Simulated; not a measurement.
# SrBe3 (built on the sites of a database entry of Ca3Pb): a soft mode frozen in, part 3 of 3

Aim: this structure of SrBe3 (built on the sites of a database entry of Ca3Pb) is to be tested for unstable modes, and one is followed downhill.

DFT PBEsol, scalar-relativistic, plane waves, norm-conserving pseudopotentials.

So far. Step 5 (Energy along the mode, all amplitudes (two of the runs …): The lowest of the steps tried is the last one, at 0.6 Å, 157 meV/atom below the parent; the bottom of the well need not coincide with a step. Step 7 (The new phase in its own primitive cell): The largest force component left is 0.58 meV/Å and the pressure is -0.003 GPa, within the tolerances set. The cell now holds 18.00 Å³/atom. The relaxed cell has a = 5.247, c = 5.230 Å (conventional setting).

The structure was built from a prototype and need not be the compound's stable phase.

## Step 8: Modes of the new phase, k-mesh 6×6×6

A relaxed structure may still be a saddle point, so its zone-centre modes are computed. No field response is asked, since the mesh shows no gap.

input.yaml reads:

```yaml
crystal:
  lattice:
    - [5.2474588289, 0.0, 0.0]
    - [0.0, 5.2474588289, 0.0]
    - [0.0, 0.0, 5.2299697955]
  atoms:
    - { symbol: Be, position: [0.0, 0.5, 0.6631643062] }
    - { symbol: Be, position: [0.5, 0.0, 0.3368356938] }
    - { symbol: Be, position: [0.25, 0.25, 0.5] }
    - { symbol: Be, position: [0.75, 0.75, 0.5] }
    - { symbol: Be, position: [0.25, 0.75, 0.5] }
    - { symbol: Be, position: [0.75, 0.25, 0.5] }
    - { symbol: Sr, position: [0.5, 0.5, 0.0] }
    - { symbol: Sr, position: [0.0, 0.0, 0.0] }
kpoints:
  mp_grid: { grid: [6, 6, 6] }
hamiltonian:
  xc: pbesol
  pseudopotentials: { kind: nc }
scf:
  occupations: { method: methfessel_paxton, width: 0.15 }
output:
  eigenvalues: true
phonons:
  method: dfpt
```

On the command line:

```
> dft run input.yaml --threads 4 --pin off --max-ram 7168MiB --backend cpu --events-out ev --progress --plain --runs-dir out
```

Numbers of over 12 decimals in the logs are rounded to 6 here.

Log:

```text
[...]
Crystal: 8 atoms, lattice volume = 144.012 Å³
Basis set: ecut = 1197.300995 eV, 13549 PW (Γ), exchange–correlation on 120×120×120 points (8 copies of the dense FFT grid, shifted against one another)
Bands: 30, of which v1, the nominal top of the filled ones, is band 22 counted from 1 (21 counted from 0)
Symmetry: 16 space group operations
k-points: 112 of 216 (irreducible under 1 space group operation, time reversal used)
[...]
SCF iter   1: F=—  HF=-4125.818306 eV  |F-HF|=—  |Δ(HF+E_count)|=         —  Δρ=4.34e-2  dr2=4.75e0  ethr=3.10e-3  ⟨swp⟩=9.5  Hψ=20290  notcnv=0
[...]
SCF iter  11: F=-4124.384529 eV  HF=-4124.384529 eV  |F-HF|=0.00e0  |Δ(HF+E_count)|=  5.46e-12  S|Δr|=    0.00e0  Δρ=2.29e-8  dr2=6.11e-13  ethr=1.00e-12  ⟨swp⟩=15.9  Hψ=22269  notcnv=0
SCF 1 converged in 11 iterations: F = -4124.384529 eV  dr2 = 6.11e-13
DFPT response loops at Γ: preconditioner auto → Kerker (q_TF=auto, 2.239 Å⁻¹) (partly filled bands, converged f_vac=0.000); β = 1.00, the filter's whole step (`scf.mixing.beta` (0.50) is not read by the response loops under this deck's `scf.mixing.preconditioner`; to damp them name `kerker` or `kerker_dos`, under which they read `scf.mixing.beta`, and type it under 1.00, their step now; both keys bind the ground state too); Broyden in place of MSR1
SCF converged after 11 iterations
[...]
Free energy (F): -4124.384529 eV
[...]
Internal energy: -4124.381599 eV  (E = F + TS)
E sigma→0 (E₀):  -4124.383797 eV
Entropy (-TS):   -0.002930 eV (-0.366 meV/atom)
Fermi energy:    5.798779 eV
[...]
--- Band table (eV; the first three rows and the last of 112) ---
  k-point 0: bands = [... 18 lower, 4.0643, 4.9301, 4.9953, 5.1066, 5.1066, 6.6680, 7.1015, 7.2000, ... 4 higher]
  k-point 1: bands = [... 18 lower, 3.8935, 4.1539, 5.2055, 5.2055, 5.7141, 6.6511, 7.1162, 7.3169, ... 4 higher]
  k-point 2: bands = [... 18 lower, 3.6432, 4.5690, 5.2810, 5.2810, 5.3271, 7.1468, 7.4093, 7.6318, ... 4 higher]
  k-point 111: bands = [... 18 lower, 4.5726, 4.5726, 5.1198, 5.1198, 8.0147, 8.0147, 8.8430, 8.8430, ... 4 higher]
--- Phonons (Γ-DFPT): 6 representative perturbations + reference, on 112 of 216 k-points (Σ response iterations 24) ---
  k mesh reduced under 1 symmetry operation, with k and −k counted as one. Each operation leaves every solved perturbation unchanged. A smaller set is not used because it would not reduce the number of displacements times k-points to solve
  ASR residual: 5.086e-5 → 0.000e0 eV/Å²; symmetrization residual: 3.527e-6 eV/Å²
  ASR residual per site (eV/Å²): 5.09e-5 5.09e-5 4.24e-5 4.24e-5 4.24e-5 4.24e-5 2.28e-5 2.28e-5
  Γ frequencies (cm⁻¹): 0.00 0.00 0.00 62.50 114.81 119.18 119.18 130.94 130.94 199.69 215.28 215.28 243.87 310.31 325.40 325.40 343.02 386.73 576.41 589.13 589.13 631.04 756.53 756.53
  non-analytic LO–TO correction: not included (Born effective charges unavailable; polar crystals: no LO–TO splitting at Γ)
```

Wall time 4.2 min (4 threads of Arm Neoverse V2, shared host); peak memory 4.9 GiB.

This step gave:

```
sum-rule residual before enforcement                    : 5.09e-5 eV/Å²
point group                                             : 4/mmm
highest optical mode at the zone centre (no LO-TO term) : 756.5 cm⁻¹
lowest optical zone-centre mode                         : 62.5 cm⁻¹
```

Patterns of degenerate modes are one choice out of their space. The modes at Γ (shares of kinetic energy by element, %):

```tsv
mode	frequency (cm⁻¹)	symmetry	Be %	Sr %
1	0.0	acoustic	24	76
2	0.0	acoustic	24	76
3	0.0	acoustic	24	76
4	62.5	B2u	100	0
5	114.8	B1g	0	100
6	119.2	Eu	86	14
7	119.2	Eu	86	14
8	130.9	Eg	0	100
9	130.9	Eg	0	100
10	199.7	A2u	86	14
11	215.3	Eu	91	9
12	215.3	Eu	91	9
13	243.9	A1u	100	0
14	310.3	A2u	90	10
15	325.4	Eu	100	0
16	325.4	Eu	100	0
17	343.0	B1u	100	0
18	386.7	A1g	100	0
19	576.4	B1u	100	0
20	589.1	Eg	100	0
21	589.1	Eg	100	0
22	631.0	A2u	100	0
23	756.5	Eu	100	0
24	756.5	Eu	100	0
```

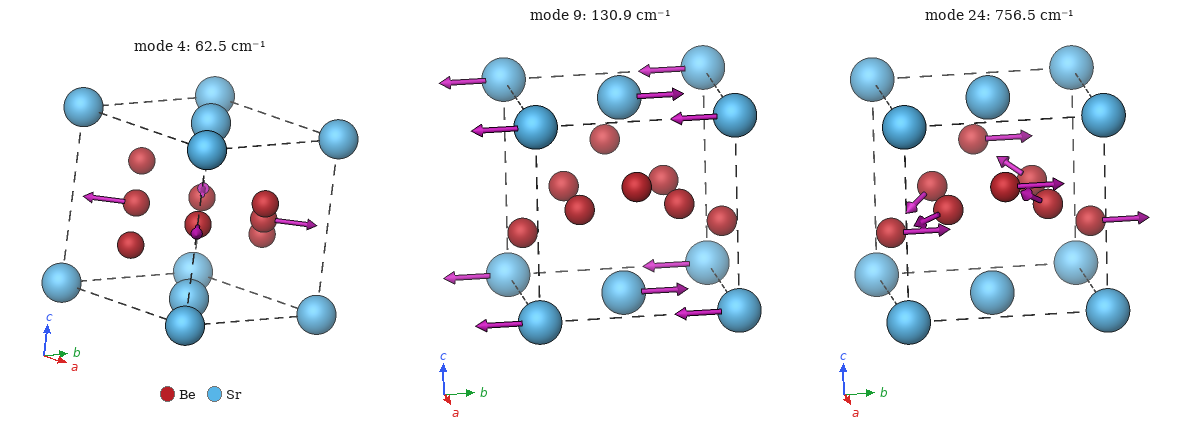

Displacement patterns of modes 4, 9 and 24 at Γ; arrows are exaggerated. Some periodic images of atoms are drawn too.

Before it was imposed, the acoustic sum rule was missed by 5.1e-5 eV/Å². Small misses are needed for a sound result but don't prove that mesh and cutoff are converged. The lowest optical mode is real, 62.5 cm⁻¹.

## Step 9: Outcome

| Quantity | Value |
| --- | --- |
| unstable mode of the parent | q = (0, -0.5, -0.5), 360i cm⁻¹ |
| depth at the lowest point sampled | 157 meV/atom |
| largest atomic shift at that point | 0.6 Å |
| space group reached (within 0.01 Å) | P4/nmm |
| energy gained over the parent (first relaxation, on the mesh of the frozen mode) | 640 meV/atom |
| volume per atom, phase reached | 18.0 Å³ |
| lowest optical zone-centre mode, phase reached | 62.5 cm⁻¹ |
| highest optical mode at the zone centre (no LO-TO term), phase reached | 757 cm⁻¹ |

In words: Along this mode the structure falls into P4/nmm, 640 meV/atom below the parent. At the parent's cell the well is 157.2 meV/atom deep on the steps tried, with its lowest point at a shift of 0.6 Å. That is the last step tried, so the steps alone don't bracket the bottom of the well. Relaxing atoms and cell changes the gain by +482.68 meV/atom against the lowest step (energies at zero smearing). Most of the total comes from this relaxation. The new phase has no imaginary mode at the zone centre of its cell; other wavevectors were not checked. Of the 2 patterns followed to their end from this parent, this one reaches the lowest energy. Each path keeps the symmetry of its pattern, so a lower phase may lie along a pattern not tried. The q mesh stands for a supercell only 8.4 Å across, so branches between the solved wavevectors are rough. With no gap, or one that is small against the smearing, the frequencies hang on the k mesh and the smearing, most of all near Kohn anomalies. A phonon run warned that its eigensolver left some bands unconverged in a pass. The starting cell was built on a prototype and not taken from a measurement, so the phase need not exist.

[Logs are printed without paths, hosts, clocks, repeated set-up lines and the standing remarks that a program may print on its own settings, such as how far it seeks lower states.]

[Hosts, paths, dates, database ids (printed as entryN), source tags and the programs' standing remarks are cut or masked in the printed files.]
